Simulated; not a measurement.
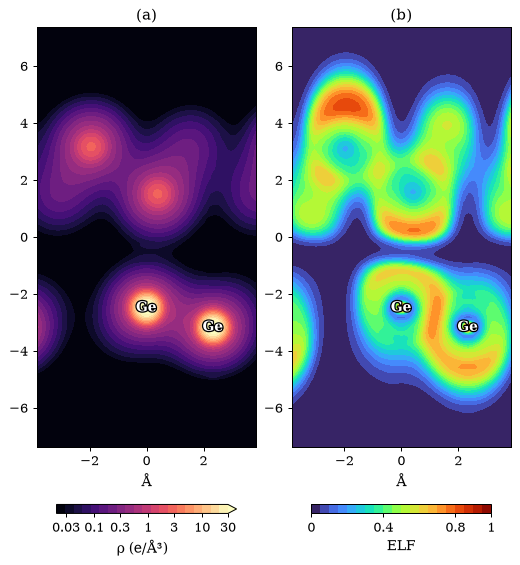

*GeSb (slab). (a) valence electron density; (b) electron localisation function on the (110) plane of the calculation cell, a cut from vacuum to vacuum.*

PAW files of the earlier set (soft_1).

Level of theory: DFT PBE+D3(BJ), scalar-relativistic, plane waves, PAW.

The density is the valence pseudo-density of a PAW calculation; it isn't the true density close to the nuclei.

**Interpret the plot.**

- The plane passes through Ge nuclei.
- Atoms just off the plane (Sb, 0.7 Å away) can leave unmarked features too.
- Ge–Ge (2.43 Å): ρ is about 0.51 e/Å³ halfway; the ELF peaks at about 0.75 between the atoms.
- The density dies away to nearly zero in the vacuum.
- The ELF also peaks beside Sb, away from the bonds: lone-pair regions.
- The features right at Ge lie inside the PAW spheres, where the map follows smoothed inner orbitals and isn't to be read closely.

Cost: the PBE+D3(BJ) single point behind this (4 atoms in its input) took 21 s of wall time on one thread of Intel Xeon Platinum 8375C (Ice Lake), with a peak memory of 0.57 GiB. The host was shared, so the time is rough. The program was a development build.
